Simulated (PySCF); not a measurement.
**Single-point calculation, with input and output: GeH₄**

The run: single-point calculation of GeH₄, SMILES [GeH4]. Method and program: CCSD(T)/pc-0, GHF, X2C-SO (PySCF 2.14.0).

The geometry comes from this level: PBE0-D4/def2-TZVP.

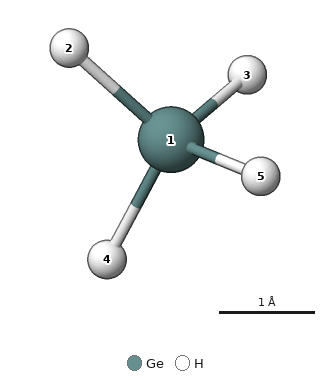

The structure (ball-and-stick view, seen at a tilt; atoms are numbered from 1 in the order of the input). Sticks mark near contacts. Bond lengths as drawn: Ge–H 1.53 Å.

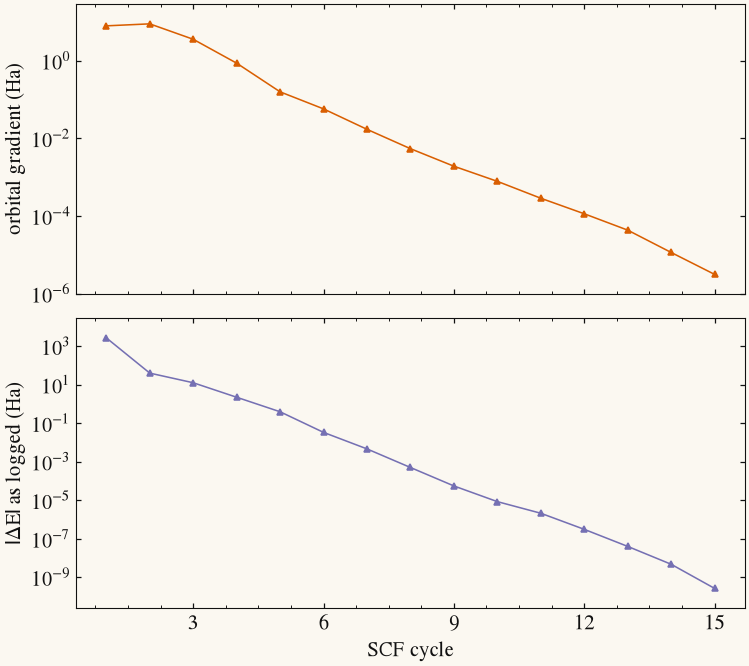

Convergence of the self-consistent field: orbital gradient and size of the energy change against the SCF cycle. The residual falls almost steadily, with no more than small rises.

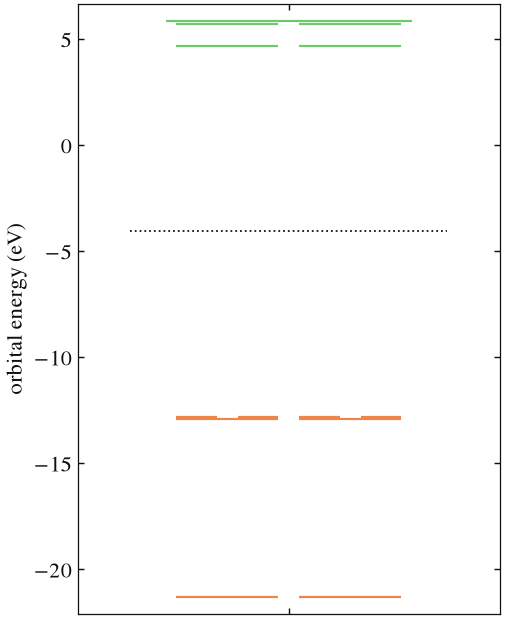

Orbital energies near the frontier (SCF reference); the dotted line parts filled from empty levels, and levels within 0.02 eV of each other stand side by side. Highest filled −12.80 eV, lowest empty 4.68 eV, 17.48 eV apart.

The input that produced these results follows, with the program's output.

Input file (calc.py):
```python
from pyscf import gto, scf, cc

mol = gto.M(
    atom='''
Ge     0.000189     0.000189     0.000000
H      2.169595    -1.429200     1.286148
H     -2.340993    -0.056692     1.708690
H     -0.622098    -1.264416    -2.533367
H      0.793307     2.750307    -0.461282
''',
    basis='pc-0',
    max_memory=1860,
    unit='bohr',
    verbose=4,
)

calc0 = scf.GHF(mol).x2c1e()
calc0.level_shift = 0.5
calc0.kernel()

mycc = cc.CCSD(calc0)
mycc.kernel()
e_t = mycc.ccsd_t()
e_final = mycc.e_tot + e_t
print('E = %.10f Eh' % e_final)
calc0.analyze()
```

Command:
```bash
OMP_NUM_THREADS=1 python calc.py
```

The program's output:
```
PySCF version 2.14.0

[INPUT] num. atoms = 5
[INPUT] num. electrons = 36
[INPUT] charge = 0
[INPUT] spin (= nelec alpha-beta = 2S) = 0
[INPUT] symmetry False subgroup None
[INPUT] Mole.unit = bohr
[INPUT] Symbol           X                Y                Z      unit          X                Y                Z       unit  Magmom
[INPUT]  1 Ge     0.000100014493   0.000100014493   0.000000000000 AA    0.000189000000   0.000189000000   0.000000000000 Bohr   0.0
[INPUT]  2 H      1.148100230926  -0.756300069847   0.680600211470 AA    2.169595000000  -1.429200000000   1.286148000000 Bohr   0.0
[INPUT]  3 H     -1.238800146523  -0.030000114441   0.904199808527 AA   -2.340993000000  -0.056692000000   1.708690000000 Bohr   0.0
[INPUT]  4 H     -0.329200084559  -0.669100132323  -1.340600083297 AA   -0.622098000000  -1.264416000000  -2.533367000000 Bohr   0.0
[INPUT]  5 H      0.419799985663   1.455399787434  -0.244099922208 AA    0.793307000000   2.750307000000  -0.461282000000 Bohr   0.0

nuclear repulsion = 45.420422448038
number of shells = 7
number of NR pGTOs = 61
number of NR cGTOs = 30
basis = pc-0
ecp = {}

******** <class 'pyscf.x2c.x2c.X2C1eGHF'> ********
method = X2C1eGHF
initial guess = minao
damping factor = 0
level_shift factor = 0.5
DIIS = <class 'pyscf.scf.diis.CDIIS'>
diis_start_cycle = 1
diis_space = 8
diis_damp = 0
SCF conv_tol = 1e-09
SCF conv_tol_grad = None
SCF max_cycles = 50
direct_scf = True
direct_scf_tol = 1e-13

******** <class 'pyscf.x2c.x2c.SpinOrbitalX2CHelper'> ********
approx = 1e
xuncontract = 1
Set gradient conv threshold to 3.16228e-05
Initial guess from minao.
init E= -4767.07963174405
  HOMO = 1.16659890432786  LUMO = 1.19454099501154  gap/eV = 0.76034
cycle= 1 E= -2039.95158535183  delta_E= 2.73e+03  |g|= 7.96  |ddm|=  371
  HOMO = -1.83731624160728  LUMO = -0.517002735152796  gap/eV = 35.92756
cycle= 2 E= -2080.13050089777  delta_E= -40.2  |g|= 8.96  |ddm|=  314
  HOMO = -0.57168943689518  LUMO = 0.213605154341494  gap/eV = 21.36895
cycle= 3 E= -2092.81113462782  delta_E= -12.7  |g|= 3.59  |ddm|=  130
  HOMO = -0.172033112541024  LUMO = 0.587020357696762  gap/eV = 20.65490
cycle= 4 E= -2095.04812266053  delta_E= -2.24  |g|= 0.87  |ddm|=   16
  HOMO = -0.1171696806759  LUMO = 0.732186141836886  gap/eV = 23.11215
cycle= 5 E= -2095.44194241866  delta_E= -0.394  |g|= 0.159  |ddm|= 2.32
  HOMO = -0.205650027508452  LUMO = 0.684490727392161  gap/eV = 24.22196
cycle= 6 E= -2095.4753206208  delta_E= -0.0334  |g|= 0.0578  |ddm|= 0.798
  HOMO = -0.218901357541479  LUMO = 0.676175635173983  gap/eV = 24.35629
cycle= 7 E= -2095.47994624169  delta_E= -0.00463  |g|= 0.0172  |ddm|= 0.264
  HOMO = -0.219726674074681  LUMO = 0.672327074388974  gap/eV = 24.27402
cycle= 8 E= -2095.48044690251  delta_E= -0.000501  |g|= 0.00546  |ddm|= 0.0503
  HOMO = -0.220168180737972  LUMO = 0.67199733654513  gap/eV = 24.27706
cycle= 9 E= -2095.48050202758  delta_E= -5.51e-05  |g|= 0.00193  |ddm|= 0.0188
  HOMO = -0.22029265846017  LUMO = 0.672071510877571  gap/eV = 24.28247
cycle= 10 E= -2095.48051045631  delta_E= -8.43e-06  |g|= 0.000787  |ddm|= 0.00708
  HOMO = -0.22045538543585  LUMO = 0.672119179507131  gap/eV = 24.28819
cycle= 11 E= -2095.48051255846  delta_E= -2.1e-06  |g|= 0.000289  |ddm|= 0.00434
  HOMO = -0.220492770667634  LUMO = 0.6721475471093  gap/eV = 24.28998
cycle= 12 E= -2095.48051286446  delta_E= -3.06e-07  |g|= 0.000115  |ddm|= 0.00176
  HOMO = -0.220492677761806  LUMO = 0.672157422926459  gap/eV = 24.29025
cycle= 13 E= -2095.48051290412  delta_E= -3.97e-08  |g|= 4.36e-05  |ddm|= 0.000629
  HOMO = -0.220492605492191  LUMO = 0.672160174699849  gap/eV = 24.29032
cycle= 14 E= -2095.48051290881  delta_E= -4.69e-09  |g|= 1.16e-05  |ddm|= 0.000221
  HOMO = -0.220492441653399  LUMO = 0.672160269304331  gap/eV = 24.29032
cycle= 15 E= -2095.48051290907  delta_E= -2.61e-10  |g|= 3.16e-06  |ddm|= 5.92e-05
  HOMO = -0.470492310688035  LUMO = 0.172160049114831  gap/eV = 17.48746
Extra cycle  E= -2095.48051290929  delta_E= -2.14e-10  |g|= 1.44e-06  |ddm|= 9.87e-06
converged SCF energy = -2095.48051290929  <S^2> = 0.0010402113  2S+1 = 1.0020783

******** <class 'pyscf.cc.gccsd.GCCSD'> ********
CC2 = 0
CCSD nocc = 36, nmo = 60
max_cycle = 50
direct = 0
conv_tol = 1e-07
conv_tol_normt = 1e-06
diis_space = 6
diis_start_cycle = 0
diis_start_energy_diff = 1e+09
Init t2, MP2 energy = -0.107509964941461
Init E_corr(GCCSD) = -0.107509964941488
cycle = 1  E_corr(GCCSD) = -0.123888334430899  dE = -0.0163783695  norm(t1,t2) = 0.051569
cycle = 2  E_corr(GCCSD) = -0.128672923926069  dE = -0.0047845895  norm(t1,t2) = 0.0187249
cycle = 3  E_corr(GCCSD) = -0.131204826085338  dE = -0.00253190216  norm(t1,t2) = 0.00747412
cycle = 4  E_corr(GCCSD) = -0.131167225335333  dE = 3.760075e-05  norm(t1,t2) = 0.000964664
cycle = 5  E_corr(GCCSD) = -0.131171029009216  dE = -3.80367388e-06  norm(t1,t2) = 0.000195906
cycle = 6  E_corr(GCCSD) = -0.131173958148206  dE = -2.92913899e-06  norm(t1,t2) = 6.37493e-05
cycle = 7  E_corr(GCCSD) = -0.131173685188743  dE = 2.72959463e-07  norm(t1,t2) = 1.43889e-05
cycle = 8  E_corr(GCCSD) = -0.131173846234672  dE = -1.61045929e-07  norm(t1,t2) = 2.12217e-06
cycle = 9  E_corr(GCCSD) = -0.131173873065286  dE = -2.68306138e-08  norm(t1,t2) = 4.29377e-07
GCCSD converged
E(GCCSD) = -2095.611686782353  E_corr = -0.1311738730652856
ComplexWarning: Casting complex values to real discards the imaginary part
E = -2095.6125425142 Eh
**** MO energy ****
MO #1   energy= -410.397333801528  occ= 1
MO #2   energy= -410.397333757827  occ= 1
MO #3   energy= -53.332902753014   occ= 1
MO #4   energy= -53.3329027274527  occ= 1
MO #5   energy= -47.5450526248371  occ= 1
MO #6   energy= -47.5450526084794  occ= 1
MO #7   energy= -46.3916084951422  occ= 1
MO #8   energy= -46.391608480691   occ= 1
MO #9   energy= -46.3916083537738  occ= 1
MO #10  energy= -46.391608320122   occ= 1
MO #11  energy= -7.45966005675326  occ= 1
MO #12  energy= -7.45965995464831  occ= 1
MO #13  energy= -5.44107437048697  occ= 1
MO #14  energy= -5.44107432877762  occ= 1
MO #15  energy= -5.28186986601407  occ= 1
MO #16  energy= -5.28186980174719  occ= 1
MO #17  energy= -5.28186948784608  occ= 1
MO #18  energy= -5.28186940406643  occ= 1
MO #19  energy= -1.72358495821793  occ= 1
MO #20  energy= -1.72358493038683  occ= 1
MO #21  energy= -1.72358452918058  occ= 1
MO #22  energy= -1.72358449377291  occ= 1
MO #23  energy= -1.69503491412257  occ= 1
MO #24  energy= -1.69503488967472  occ= 1
MO #25  energy= -1.69395639922933  occ= 1
MO #26  energy= -1.69395636276281  occ= 1
MO #27  energy= -1.69395559417644  occ= 1
MO #28  energy= -1.69395555434719  occ= 1
MO #29  energy= -0.78219911017475  occ= 1
MO #30  energy= -0.782198169408304 occ= 1
MO #31  energy= -0.473653876824387 occ= 1
MO #32  energy= -0.473653740732342 occ= 1
MO #33  energy= -0.470517484721281 occ= 1
MO #34  energy= -0.470517205579282 occ= 1
MO #35  energy= -0.470492419122481 occ= 1
MO #36  energy= -0.470492310688035 occ= 1
MO #37  energy= 0.172160049114831  occ= 0
MO #38  energy= 0.172160938850704  occ= 0
MO #39  energy= 0.210292641056566  occ= 0
MO #40  energy= 0.210292706167867  occ= 0
MO #41  energy= 0.214279670338514  occ= 0
MO #42  energy= 0.214279723285711  occ= 0
MO #43  energy= 0.214303388646598  occ= 0
MO #44  energy= 0.21430352625289   occ= 0
MO #45  energy= 0.739168051991029  occ= 0
MO #46  energy= 0.73916866437394   occ= 0
MO #47  energy= 0.833065302410185  occ= 0
MO #48  energy= 0.833065402128011  occ= 0
MO #49  energy= 0.833148987062257  occ= 0
MO #50  energy= 0.833149094252437  occ= 0
MO #51  energy= 0.833160197080499  occ= 0
MO #52  energy= 0.833160586097519  occ= 0
MO #53  energy= 5.82694743570107   occ= 0
MO #54  energy= 5.82694751950381   occ= 0
MO #55  energy= 5.9923431091909    occ= 0
MO #56  energy= 5.99234314127387   occ= 0
MO #57  energy= 5.99236819456198   occ= 0
MO #58  energy= 5.99236837256689   occ= 0
MO #59  energy= 708.727462377493   occ= 0
MO #60  energy= 708.727462570555   occ= 0
Dipole moment(X, Y, Z, Debye):  0.00055,  0.00039, -0.00007
 ** Mulliken pop alpha/beta on meta-lowdin orthogonal AOs **
 ** Mulliken pop       alpha | beta **
pop of  0 Ge 1s        0.99997 | 0.99997
pop of  0 Ge 2s        0.99990 | 0.99990
pop of  0 Ge 3s        0.99968 | 0.99968
pop of  0 Ge 4s        0.56121 | 0.56121
pop of  0 Ge 5s        0.00023 | 0.00023
pop of  0 Ge 2px       0.99999 | 0.99999
pop of  0 Ge 2py       0.99999 | 0.99999
pop of  0 Ge 2pz       0.99999 | 0.99999
pop of  0 Ge 3px       0.99989 | 0.99989
pop of  0 Ge 3py       0.99989 | 0.99989
pop of  0 Ge 3pz       0.99989 | 0.99989
pop of  0 Ge 4px       0.45389 | 0.45389
pop of  0 Ge 4py       0.45390 | 0.45390
pop of  0 Ge 4pz       0.45389 | 0.45389
pop of  0 Ge 5px       0.00030 | 0.00030
pop of  0 Ge 5py       0.00030 | 0.00030
pop of  0 Ge 5pz       0.00030 | 0.00030
pop of  0 Ge 3dxy      0.99965 | 0.99965
pop of  0 Ge 3dyz      0.99965 | 0.99965
pop of  0 Ge 3dz^2     0.99964 | 0.99964
pop of  0 Ge 3dxz      0.99939 | 0.99939
pop of  0 Ge 3dx2-y2    0.99950 | 0.99950
pop of  1 H 1s        0.51927 | 0.51927
pop of  1 H 2s        0.00047 | 0.00047
pop of  2 H 1s        0.51928 | 0.51928
pop of  2 H 2s        0.00047 | 0.00047
pop of  3 H 1s        0.51928 | 0.51928
pop of  3 H 2s        0.00047 | 0.00047
pop of  4 H 1s        0.51926 | 0.51926
pop of  4 H 2s        0.00047 | 0.00047
In total            18.00000 | 18.00000
 ** Mulliken atomic charges   ( Nelec_alpha | Nelec_beta ) **
charge of  0Ge =      0.15793  (    15.92104     15.92104 )
charge of  1H =     -0.03948  (     0.51974      0.51974 )
charge of  2H =     -0.03950  (     0.51975      0.51975 )
charge of  3H =     -0.03949  (     0.51974      0.51974 )
charge of  4H =     -0.03946  (     0.51973      0.51973 )
[file] ComplexWarning: Casting complex values to real discards the imaginary part
[file] ComplexWarning: Casting complex values to real discards the imaginary part
```

Key numbers:

- outcome: converged
- total energy: −2095.612543 hartree
- SCF energy: −2095.480513 hartree
- correlation energy: −0.132030 hartree
- (T) correction: −0.000856 hartree
- basis functions: 30
- T1 diagnostic: 0.001
- ⟨S²⟩: 0.001
- HOMO of the SCF reference: −12.80 eV
- LUMO of the SCF reference: 4.68 eV
- hardware: 1 thread of Intel Xeon (Granite Rapids), 64 GiB of memory available, shared host
- wall time: 78 s
- peak memory: 0.85 GiB

Notes:

Settings chosen away from the usual ones: tied set to false; shift set to 0.5.
